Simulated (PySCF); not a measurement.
**NMR shielding calculation, with input and output: C4H7Cl**

- system: C4H7Cl (3-chloro-1-butene), SMILES C=C[C@H](C)Cl
- method: GIAO B3LYP/pcSseg-1 NMR shielding, non-relativistic, gas phase (PySCF 2.14.0)

The geometry comes from this level: GFN2-xTB, MD frame at 1075 fs, 600 K. Figures and captions count atoms from 1; the log counts them from 0 in places.

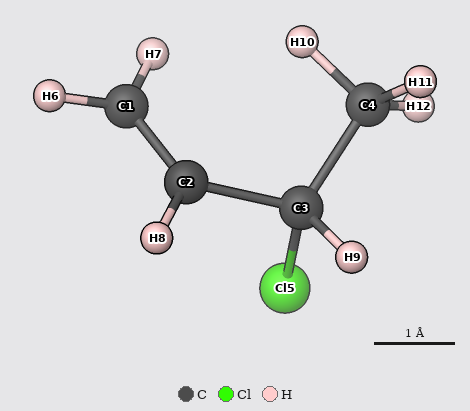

The structure (ball-and-stick view, seen at a tilt; atoms are numbered from 1 in the order of the input).

Input:
```
{"job": {"kind": "nmr", "xc": "B3LYP", "basis": "pcSseg-1", "pop": false}, "charge": 0, "multiplicity": 1}
C      2.853048    -0.162720    -0.870738
C      2.177928    -1.130977    -0.225109
C      1.258527    -2.153162    -0.905358
C      1.872343    -2.692280    -2.241921
Cl    -0.275608    -1.203215    -1.172492
H      3.485851     0.434550    -0.262049
H      2.856261    -0.018513    -1.922312
H      2.168889    -1.256611     0.889178
H      0.945563    -3.075017    -0.338942
H      2.781145    -2.000233    -2.343791
H      2.327084    -3.675966    -2.176450
H      1.220067    -2.793506    -3.037962
```

The first line tells a small driver script what to run in PySCF; the rest is the geometry in Å.

Command:
```bash
OMP_NUM_THREADS=1 python <driver script> task.json out
```

Log:
```
coarse grid: 10312 points
cycle   1  E = -616.6933334643  dE =  2.787e-01  |g| = 4.027e-01  |ddm| = 2.937e+00
cycle   2  E = -616.6754484312  dE =  1.789e-02  |g| = 4.977e-01  |ddm| = 7.824e-01
cycle   3  E = -616.7343539134  dE = -5.891e-02  |g| = 9.337e-02  |ddm| = 4.378e-01
cycle   4  E = -616.7364116132  dE = -2.058e-03  |g| = 3.487e-02  |ddm| = 1.034e-01
cycle   5  E = -616.7367032641  dE = -2.917e-04  |g| = 9.133e-03  |ddm| = 3.035e-02
cycle   6  E = -616.7367218956  dE = -1.863e-05  |g| = 2.390e-03  |ddm| = 7.888e-03
cycle   7  E = -616.7367231692  dE = -1.274e-06  |g| = 8.336e-04  |ddm| = 3.080e-03
final grid: 94184 points
cycle   8  E = -616.7718343312  dE = -2.158e-05  |g| = 5.698e-03  |ddm| = 1.665e-02
cycle   9  E = -616.7718281784  dE =  6.153e-06  |g| = 7.480e-03  |ddm| = 1.148e-02
cycle  10  E = -616.7718427221  dE = -1.454e-05  |g| = 6.610e-04  |ddm| = 7.103e-03
cycle  11  E = -616.7718428220  dE = -9.981e-08  |g| = 1.517e-04  |ddm| = 6.957e-04
cycle  12  E = -616.7718428271  dE = -5.150e-09  |g| = 3.759e-05  |ddm| = 1.303e-04
cycle  13  E = -616.7718428274  dE = -2.549e-10  |g| = 1.779e-05  |ddm| = 4.648e-05
```

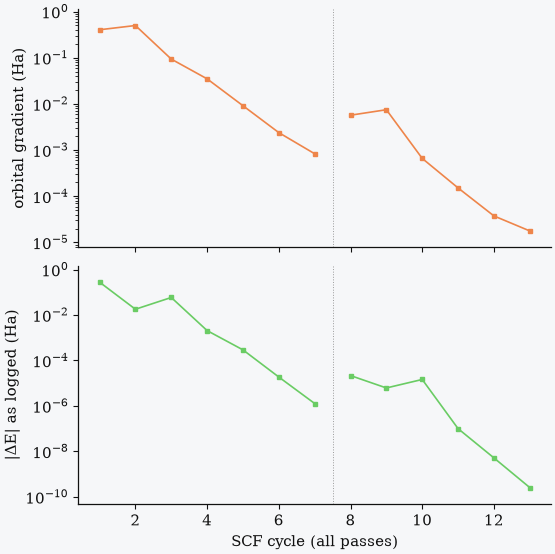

Convergence of the self-consistent field: orbital gradient and size of the energy change against the SCF cycle. The dotted line marks the change from a coarse to the final integration grid. The first 7 cycles use a coarse grid, the final grid takes over at cycle 8, and the field converges after 13 cycles in all.

```
converged SCF energy = -616.7718428274

GIAO shielding tensors (ppm)
atom      isotropic    diamagn.    paramagn.     s11        s22        s33       span
  0 C       58.882     252.091    -193.209    -61.048     64.766    172.928    233.976
  1 C       16.806     254.605    -237.798   -116.159     25.540    141.038    257.197
  2 C      117.683     247.317    -129.634     85.166    114.907    152.977     67.812
  3 C      150.496     242.777     -92.281    124.695    140.019    186.774     62.079
  4 Cl     658.027    1151.208    -493.181    378.295    555.349   1040.437    662.142
  5 H       26.494      30.284      -3.790     23.742     25.715     30.024      6.283
  6 H       25.732      31.649      -5.917     20.776     25.572     30.848     10.072
  7 H       24.001      30.966      -6.965     21.873     22.905     27.225      5.352
  8 H       26.350      30.678      -4.328     21.530     26.067     31.453      9.923
  9 H       27.790      26.408       1.382     22.574     29.436     31.361      8.787
 10 H       30.126      25.885       4.241     26.657     27.456     36.264      9.607
 11 H       30.986      30.298       0.689     27.002     30.051     35.906      8.903
```

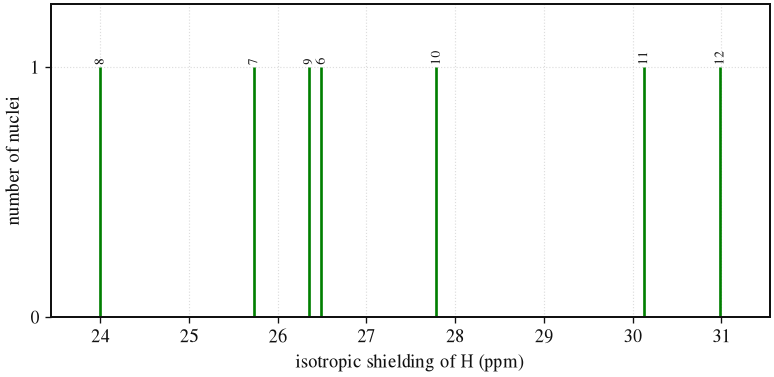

Isotropic shieldings of the hydrogen nuclei in this fixed geometry, labelled by atom number; shielding grows to the right, so chemical shift grows to the left. The least shielded is H8 (24.0 ppm), the most shielded H12 (31.0 ppm).

Key numbers:

- outcome: converged
- total energy: −616.771843 hartree
- HOMO: −7.27 eV
- LUMO: −0.90 eV
- dipole moment: 2.13 D
- isotropic shielding, C: 16.8 to 150.5 ppm
- isotropic shielding, Cl: 658.0 ppm
- isotropic shielding, H: 24.0 to 31.0 ppm
- hardware: 1 CPU thread, shared host
- wall time: 14 s
- peak memory: 0.62 GiB

Hardware: one thread of Arm Neoverse N1. The machine was shared with other jobs.
